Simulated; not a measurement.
## Te2Pb (model cell, started as rutile): following an unstable mode

Aim: this structure of Te2Pb (model cell, started as rutile) is to be tested for unstable modes, and one is followed downhill.

Program: an electronic-structure code. Level of theory: DFT PBEsol, scalar-relativistic, plane waves, PAW. Results are calculated unless marked as measured.

The structure was built from a prototype and need not be the compound's stable phase.

## Step 1: The starting structure

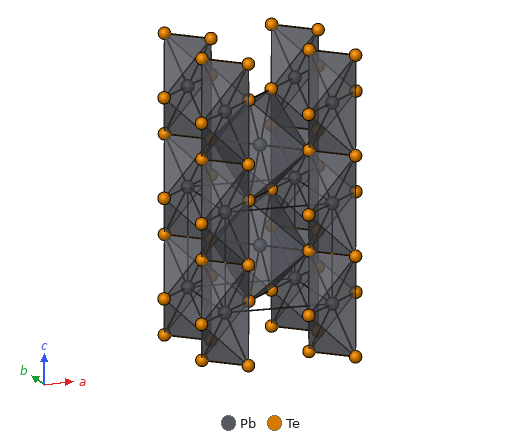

The starting structure, seen slightly off an axis (lead dark grey, tellurium orange). 1×1×2 cells are drawn. Some periodic images of atoms are drawn too.

As a file:

```cif
data_structure
_symmetry_space_group_name_H-M 'P 1'
_symmetry_Int_Tables_number 1
_cell_length_a 6.2837
_cell_length_b 6.2837
_cell_length_c 5.7309
_cell_angle_alpha 90.000
_cell_angle_beta 90.000
_cell_angle_gamma 90.000
_cell_volume 226.29
loop_
_atom_site_label
_atom_site_type_symbol
_atom_site_fract_x
_atom_site_fract_y
_atom_site_fract_z
_atom_site_occupancy
Pb1 Pb 0.00000 0.00000 0.00000 1
Pb2 Pb 0.50000 0.50000 0.50000 1
Te3 Te 0.33912 0.33912 0.00000 1
Te4 Te 0.66088 0.66088 0.00000 1
Te5 Te 0.83912 0.16088 0.50000 1
Te6 Te 0.16088 0.83912 0.50000 1
```

## Step 2: Linear response at the zone centre

The cell comes from relaxations at this level that are not shown. The zone centre is the only wavevector solved here; it holds the modes that light can see, as far as symmetry allows. No field response is asked, since the mesh shows no gap.

Contents of input.yaml:

```yaml
crystal:
  lattice:
    - [6.2837440113, 0.0, 0.0]
    - [0.0, 6.2837440113, 0.0]
    - [0.0, 0.0, 5.7309201388]
  atoms:
    - { symbol: Pb, position: [0.0, 0.0, 0.0] }
    - { symbol: Pb, position: [0.5, 0.5, 0.5] }
    - { symbol: Te, position: [0.3391187516, 0.3391187516, 0.0] }
    - { symbol: Te, position: [0.6608812484, 0.6608812484, 0.0] }
    - { symbol: Te, position: [0.8391187516, 0.1608812484, 0.5] }
    - { symbol: Te, position: [0.1608812484, 0.8391187516, 0.5] }
kpoints:
  mp_grid: { grid: [6, 6, 8] }
hamiltonian:
  xc: pbesol
scf:
  occupations: { method: methfessel_paxton, width: 0.2 }
output:
  eigenvalues: true
phonons:
  method: dfpt
```

Command:

```console
dft run input.yaml --threads 8 --pin off --max-ram 14336MiB --backend cpu --events-out ev --progress --plain --runs-dir out
```

Numbers of over 12 decimals in the logs are rounded to 6 here.

What it wrote:

```text
zone centre: on kpoints.mp_grid the ground state, and the responses unless they are solved on pairs of k-points, stand on 100 of the mesh's 288 k-points, reduced under 2 symmetry operations, with k and −k counted as one. Each operation leaves every solved displacement unchanged or reverses it
Engine: dft, aarch64-unknown-linux-gnu
Pseudopotentials: kind: paw
Pseudopotential: Pb, paw, valence charge 14, recommended cutoff 420 eV (normal), Pb.paw
Pseudopotential: Te, paw, valence charge 16, recommended cutoff 420 eV (normal), Te.paw
Functional definition: PBEsol
  exchange = pbesol_x
  correlation = pbesol_c
Crystal: 6 atoms, lattice volume = 226.288 Å³
Basis set: ecut = 420 eV, 4431 PW (Γ), exchange–correlation on 96×96×80 points (8 copies of the dense FFT grid, shifted against one another)
Bands: 56, of which v1, the nominal top of the filled ones, is band 46 counted from 1 (45 counted from 0)
Symmetry: 16 space group operations
k-points: 100 of 288 (irreducible under 2 space group operations, time reversal used)
Non-local potential: Pb, projectors of the file, l = 0: 2, l = 1: 2, l = 2: 2, l = 3: 2
Non-local potential: Te, projectors of the file, l = 0: 2, l = 1: 2, l = 2: 2, l = 3: 2
PAW form: soft (Blöchl's): semilocal exchange-correlation on the pseudo side does not see the compensation charge
PAW frozen core: Pb, regenerated for the run's functional, and the local potential with it (the file was generated under x = pbe(κ = 0.804, μ = 0.219515), c = pbe(β = 0.066725))
PAW frozen core: Te, regenerated for the run's functional, and the local potential with it (the file was generated under x = pbe(κ = 0.804, μ = 0.219515), c = pbe(β = 0.066725))
PAW one-centre angular grid: Pb, 590 points (default); XC on 64 Gauss nodes
PAW one-centre angular grid: Te, 590 points (default); XC on 64 Gauss nodes
Initial density: superposition of atomic densities (neutral atoms: chi_scale 0, normalization atom), corrected by the library's trained network
Initial wavefunctions: pseudopotential atomic-orbital guess
Functional: x = pbesol(κ = 0.804, μ = 0.123457), c = pbesol(β = 0.046)
SCF iter   1: F=—  HF=-51114.925583 eV  |F-HF|=—  |Δ(HF+E_count)|=         —  Δρ=2.47e-3  dr2=2.61e-2  ethr=1.77e-3  ⟨swp⟩=7.7  Hψ=23162  notcnv=0
preconditioner: auto → LDOS  [metal: Δε(μ)=0.022 eV  Ē_g=12.902 eV  σ=0.200 eV  W_gap=0.09  n_scr=48 (ndim 8)  ℏωp=17.8 eV  f_vac=0.043  D(μ)=7.25/eV (n_scr^D=48)  β→1.0]
SCF iter   2: F=—  HF=-51114.919351 eV  |F-HF|=—  |Δ(HF+E_count)|=   6.23e-3  S|Δr|=    0.00e0  Δρ=1.71e-3  dr2=9.45e-3  ethr=2.84e-5  ⟨swp⟩=2.0  Hψ=11152  notcnv=0
SCF iter   3: F=—  HF=-51114.916894 eV  |F-HF|=—  |Δ(HF+E_count)|=   2.46e-3  S|Δr|=    0.00e0  Δρ=6.23e-4  dr2=1.35e-3  ethr=1.03e-5  ⟨swp⟩=2.0  Hψ=9888  notcnv=0
SCF iter   4: F=—  HF=-51114.916552 eV  |F-HF|=—  |Δ(HF+E_count)|=   3.42e-4  S|Δr|=    0.00e0  Δρ=1.52e-4  dr2=1.07e-4  ethr=1.47e-6  ⟨swp⟩=2.0  Hψ=9888  notcnv=0
SCF iter   5: F=—  HF=-51114.916531 eV  |F-HF|=—  |Δ(HF+E_count)|=   2.15e-5  S|Δr|=    0.00e0  Δρ=4.57e-5  dr2=7.80e-6  ethr=1.17e-7  ⟨swp⟩=2.0  Hψ=6884  notcnv=0
SCF iter   6: F=—  HF=-51114.916494 eV  |F-HF|=—  |Δ(HF+E_count)|=   3.69e-5  S|Δr|=    0.00e0  Δρ=1.35e-5  dr2=5.04e-7  ethr=8.48e-9  ⟨swp⟩=3.0  Hψ=10377  notcnv=0
SCF iter   7: F=—  HF=-51114.916494 eV  |F-HF|=—  |Δ(HF+E_count)|=   1.08e-7  S|Δr|=    0.00e0  Δρ=3.20e-6  dr2=3.42e-8  ethr=5.48e-10  ⟨swp⟩=2.0  Hψ=9888  notcnv=0
SCF iter   8: F=—  HF=-51114.916494 eV  |F-HF|=—  |Δ(HF+E_count)|=   1.65e-8  S|Δr|=    0.00e0  Δρ=6.89e-7  dr2=1.48e-9  ethr=3.71e-11  ⟨swp⟩=2.0  Hψ=6847  notcnv=0
SCF iter   9: F=—  HF=-51114.916494 eV  |F-HF|=—  |Δ(HF+E_count)|=  2.18e-11  S|Δr|=    0.00e0  Δρ=2.99e-7  dr2=2.09e-10  ethr=1.61e-12  ⟨swp⟩=2.0  Hψ=7944  notcnv=0
SCF iter  10: F=-51114.916494 eV  HF=-51114.916494 eV  |F-HF|=1.46e-11  |Δ(HF+E_count)|=  3.64e-11  S|Δr|=    0.00e0  Δρ=4.87e-8  dr2=3.73e-12  ethr=1.00e-12  ⟨swp⟩=11.1  Hψ=35201  notcnv=0
SCF 1 converged in 10 iterations: F = -51114.916494 eV  dr2 = 3.73e-12
  greatest PAW one-centre occupation: 0.998 electrons in one spin orbital (limit 2), on the Te atom at site 5 (counted from 0), in its partial waves of l = 2
DFPT response loops at Γ: preconditioner auto → Kerker (q_TF=auto, 2.348 Å⁻¹) (partly filled bands, converged f_vac=0.029); β = 1.00, the filter's whole step (`scf.mixing.beta` (0.50) is not read by the response loops under this deck's `scf.mixing.preconditioner`; to damp them name `kerker` or `kerker_dos`, under which they read `scf.mixing.beta`, and type it under 1.00, their step now; both keys bind the ground state too); Broyden in place of MSR1
SCF converged after 10 iterations
Stability not checked: this state was not tested for a lower state beside it, because cold or Methfessel-Paxton smearing, or corrected tetrahedra, fill the levels in a way that the test cannot read (fill_not_monotonic; see scf.lower_state_search)
Free energy (F): -51114.916494 eV
Harris-Foulkes:  -51114.916494 eV  (|F-HF|=1.46e-11)
Internal energy: -51114.908362 eV  (E = F + TS)
E sigma→0 (E₀):  -51114.914461 eV
Entropy (-TS):   -0.008132 eV (-1.355 meV/atom)
Fermi energy:    6.831732 eV
--- Per-component energies (eV) ---
  E_band       = -1314.585157
  E_kinetic    = 1298.933475
  E_local      = -8381.487529  (includes V_loc(G=0)·N_el)
  E_nonlocal   = -526.948199
  E_hartree    = 4582.394310
  E_xc         = -929.604153
  E_vxc        = -679.451704  (∫ρ·V_xc dr)
  E_paw        = -38849.450146  (= ΣΔE_a)
  E_vpaw       = -2190.419104  (= ΣTr[D̂ρ^β])
  E_aug_tail   = -0.000602  (compensation charges beyond the density's cutoff)
  E_ewald      = -8310.369012
  E_core_change = 1.623494  (= ΣΔE_core)
  E_smearing   = -0.008132  (= −TS)
  E_closure    = 0.000000  (closes the sum)
  Σ components = -51114.916494   (vs F -51114.916494, Δ=0.00e0)
--- Band table (eV; the first three rows and the last of 100) ---
  k-point 0: bands = [... 42 lower, 5.0031, 6.1586, 6.1586, 6.5588, 6.5588, 6.9719, 7.9987, 7.9987, ... 6 higher]
  k-point 1: bands = [... 42 lower, 5.0553, 5.7123, 5.7123, 6.6771, 6.6771, 6.8537, 8.3549, 8.3549, ... 6 higher]
  k-point 2: bands = [... 42 lower, 5.2216, 5.2216, 5.5108, 6.4731, 6.4731, 6.5518, 9.0900, 9.2061, ... 6 higher]
  k-point 99: bands = [... 42 lower, 6.3343, 6.3343, 6.4303, 6.4303, 7.0256, 7.0256, 9.2349, 9.2349, ... 6 higher]
--- Phonons (Γ-DFPT): 4 representative perturbations + reference, on 100 of 288 k-points (Σ response iterations 12) ---
  k mesh reduced under 2 symmetry operations, with k and −k counted as one. Each operation leaves every solved displacement unchanged or reverses it
  ASR residual: 1.634e-4 → 0.000e0 eV/Å²; symmetrization residual: 4.799e-5 eV/Å²
  ASR residual per site (eV/Å²): 9.69e-5 9.69e-5 1.63e-4 1.63e-4 1.63e-4 1.63e-4
  Γ frequencies (cm⁻¹): -62.45 -57.05 -31.48 -31.48 -26.29 0.00 0.00 0.00 44.61 44.61 45.21 70.77 70.77 75.75 114.88 114.88 137.73 148.52
  non-analytic LO–TO correction: not included (Born effective charges unavailable; polar crystals: no LO–TO splitting at Γ)
```

It took 1.8 min on 8 threads of Arm Neoverse V2, shared host; peak memory 4.2 GiB.

The column dr2 measures how far the density is from self-consistency, as an energy; F and HF (Harris–Foulkes) agree once it is small.

Numbers from this step:

```
volume per atom                                         : 37.71 Å³
gap on the k-mesh                                       : 0 eV
sum-rule residual before enforcement                    : 1.63e-4 eV/Å²
point group                                             : 4/mmm
highest optical mode at the zone centre (no LO-TO term) : 148.5 cm⁻¹
lowest optical zone-centre mode                         : -62.45 cm⁻¹
```

Patterns of degenerate modes are one choice out of their space. The modes at Γ (shares of kinetic energy by element, %) (negative means imaginary):

| mode | frequency (cm⁻¹) | symmetry | Pb % | Te % |
| --- | --- | --- | --- | --- |
| 1 | -62.5 | A2g | 0 | 100 |
| 2 | -57.0 | B1g | 0 | 100 |
| 3 | -31.5 | Eu | 29 | 71 |
| 4 | -31.5 | Eu | 29 | 71 |
| 5 | -26.3 | B1u | 78 | 22 |
| 6 | 0.0 | acoustic | 45 | 55 |
| 7 | 0.0 | acoustic | 45 | 55 |
| 8 | 0.0 | acoustic | 45 | 55 |
| 9 | 44.6 | Eu | 79 | 21 |
| 10 | 44.6 | Eu | 79 | 21 |
| 11 | 45.2 | A2u | 55 | 45 |
| 12 | 70.8 | Eg | 0 | 100 |
| 13 | 70.8 | Eg | 0 | 100 |
| 14 | 75.8 | B1u | 22 | 78 |
| 15 | 114.9 | Eu | 48 | 52 |
| 16 | 114.9 | Eu | 48 | 52 |
| 17 | 137.7 | B2g | 0 | 100 |
| 18 | 148.5 | A1g | 0 | 100 |

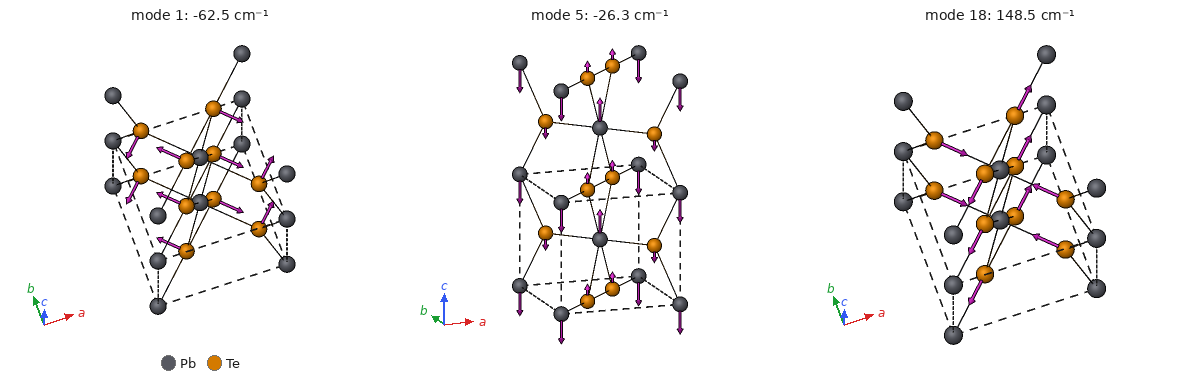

Displacement patterns of modes 1, 5 and 18 at Γ; arrows are exaggerated. 1×1×2 cells are drawn. Some periodic images of atoms are drawn too.

Before it was imposed, the acoustic sum rule was missed by 1.6e-4 eV/Å². Small misses are needed for a sound result but don't prove that mesh and cutoff are converged. The lowest optical mode is imaginary, 62.5i cm⁻¹, so the energy falls along it.

## Step 3: The mode frozen in, largest atomic shift 0 Å

The mode followed lies at Γ with frequency 57.0i cm⁻¹, one of the unstable modes though not the softest. At small amplitude the distorted cell has space group no. 58 by a symmetry search on the positions. The undistorted cell that holds it gives the zero of energy on the same k mesh.

Edit input.yaml of step 2 so:

```diff
@@ -19,4 +19,4 @@
 output:
+  forces: true
+  stress: true
   eigenvalues: true
-phonons:
-  method: dfpt
```

What it wrote:

```text
[...]
Crystal: 6 atoms, lattice volume = 226.288 Å³
Basis set: ecut = 420 eV, 4431 PW (Γ), exchange–correlation on 90×90×80 points (8 copies of the dense FFT grid, shifted against one another)
Bands: 56, of which v1, the nominal top of the filled ones, is band 46 counted from 1 (45 counted from 0)
Symmetry: 16 space group operations
[...]
k-points: 50 of 288
[...]
k-point 0: bands = [... 42 lower, 5.0031, 6.1586, 6.1586, 6.5588, 6.5588, 6.9720, 7.9988, 7.9988, ... 6 higher]
  k-point 1: bands = [... 42 lower, 5.0553, 5.7124, 5.7124, 6.6771, 6.6771, 6.8537, 8.3550, 8.3550, ... 6 higher]
  k-point 2: bands = [... 42 lower, 5.2217, 5.2217, 5.5108, 6.4731, 6.4731, 6.5518, 9.0900, 9.2061, ... 6 higher]
  k-point 49: bands = [... 42 lower, 6.3343, 6.3343, 6.4303, 6.4303, 7.0256, 7.0256, 9.2349, 9.2349, ... 6 higher]
[key lines of the parts left out:]
SCF converged after 7 iterations
Free energy (F): -51114.916494 eV
Fermi energy:    6.831760 eV
P = ⅓ Tr σ = 0.0025 GPa (0.025 kbar)
```

Wall time 4.8 s (8 threads); peak memory 1.1 GiB.

This step gave:

* pressure: 0.002470 GPa
* energy from the undistorted cell: 0 meV/atom

The run ends at a pressure of 0.00 GPa, with forces up to 4.7e-4 eV/Å.

## Step 4: The mode frozen in, largest atomic shift 0.6 Å

The atoms are moved along the unstable eigenvector, the largest shift by 0.6 Å, with the cell fixed.

input.yaml, the sections that differ from step 3:

```yaml
crystal:
  lattice:
    - [6.2837440113, 0.0, 0.0]
    - [0.0, 6.2837440113, 0.0]
    - [0.0, 0.0, 5.7309201388]
  atoms:
    - { symbol: Pb, position: [0.0, 0.0, 0.0] }
    - { symbol: Pb, position: [0.5, 0.5, 0.5] }
    - { symbol: Te, position: [0.4066364716, 0.2716010316, 0.0] }
    - { symbol: Te, position: [0.5933635284, 0.7283989684, 0.0] }
    - { symbol: Te, position: [0.9066364716, 0.2283989684, 0.5] }
    - { symbol: Te, position: [0.0933635284, 0.7716010316, 0.5] }
# kpoints, hamiltonian, scf, output: as in step 3
```

What it wrote:

```text
[...]
Crystal: 6 atoms, lattice volume = 226.288 Å³
Basis set: ecut = 420 eV, 4431 PW (Γ), exchange–correlation on 90×90×80 points (8 copies of the dense FFT grid, shifted against one another)
Bands: 56, of which v1, the nominal top of the filled ones, is band 46 counted from 1 (45 counted from 0)
Symmetry: 8 space group operations
[...]
k-points: 80 of 288
[...]
k-point 0: bands = [... 42 lower, 5.6165, 5.8688, 6.6099, 6.7157, 6.9930, 7.5118, 8.3251, 8.3910, ... 6 higher]
  k-point 1: bands = [... 42 lower, 5.6092, 5.6771, 6.4447, 6.6267, 6.8956, 7.7899, 8.4056, 8.8143, ... 6 higher]
  k-point 2: bands = [... 42 lower, 5.7933, 5.8625, 5.9676, 6.6463, 6.7269, 7.8164, 8.9458, 9.0557, ... 6 higher]
  k-point 79: bands = [... 42 lower, 6.2780, 6.2780, 6.6643, 6.6643, 7.1365, 7.1365, 9.5840, 9.5840, ... 6 higher]
[key lines of the parts left out:]
SCF converged after 6 iterations
Free energy (F): -51115.570581 eV
Fermi energy:    6.879688 eV
P = ⅓ Tr σ = -1.7230 GPa (-17.230 kbar)
```

The job ended after 7 s (8 threads; peak memory 1.3 GiB).

This step gave:

* pressure: -1.723 GPa
* energy from the undistorted cell: -110.4 meV/atom

The energy, extrapolated to zero smearing, is -110.39 meV/atom against the undistorted cell.

The run ends at a pressure of -1.72 GPa, with forces up to 0.71 eV/Å.

## Step 5: Energy along the mode, all amplitudes (two of the runs are shown above)

An imaginary frequency means negative curvature, so the energy should fall and then rise again as anharmonic terms take over.

Numbers from this step:

| Quantity | Value |
| --- | --- |
| depth at the lowest point sampled | 110.4 meV/atom |
| largest atomic shift at that point | 0.6 Å |

Energy from the parent against largest atomic shift:

| largest atomic shift (Å) | energy from the parent (meV/atom) |
| --- | --- |
| 0.000 | 0 |
| 0.040 | -0.82 |
| 0.080 | -3.26 |
| 0.140 | -9.89 |
| 0.220 | -23.2 |
| 0.320 | -43.3 |
| 0.450 | -71.7 |
| 0.600 | -110 |

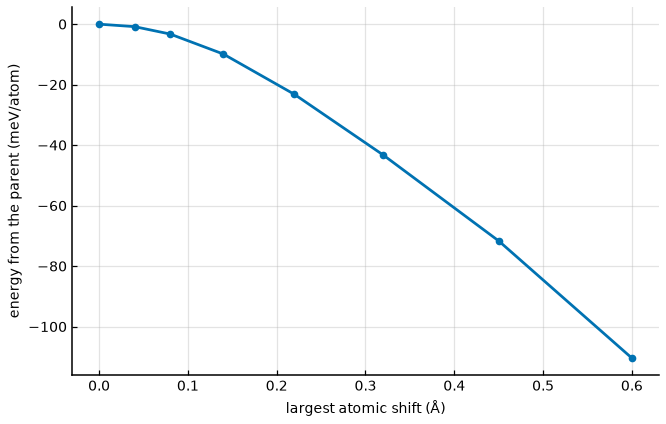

Energy from the parent against largest atomic shift.

Displacement at unit largest shift by atom:

| atom | x (Å) | y (Å) | z (Å) | size |
| --- | --- | --- | --- | --- |
| Pb1 | 0.000 | 0.000 | 0.000 | 0.000 |
| Pb2 | 0.000 | 0.000 | 0.000 | 0.000 |
| Te3 | 0.707 | -0.707 | 0.000 | 1.000 |
| Te4 | -0.707 | 0.707 | 0.000 | 1.000 |
| Te5 | 0.707 | 0.707 | 0.000 | 1.000 |
| Te6 | -0.707 | -0.707 | 0.000 | 1.000 |

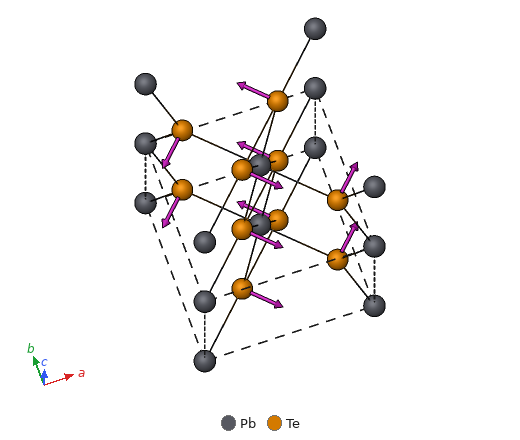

Displacement at unit largest shift as arrows, the longest 1.000 Å. 1×1×2 cells are drawn. Some periodic images of atoms are drawn too.

The lowest of the steps tried is the last one, at 0.6 Å, 110 meV/atom below the parent; the bottom of the well need not coincide with a step.

(Continued in part 2 of 3.)

[Logs are printed without paths, hosts, clocks, repeated set-up lines and the standing remarks that a program may print on its own settings, such as how far it seeks lower states.]

[Hosts, paths, dates, database ids (printed as entryN), source tags and the programs' standing remarks are cut or masked in the printed files.]
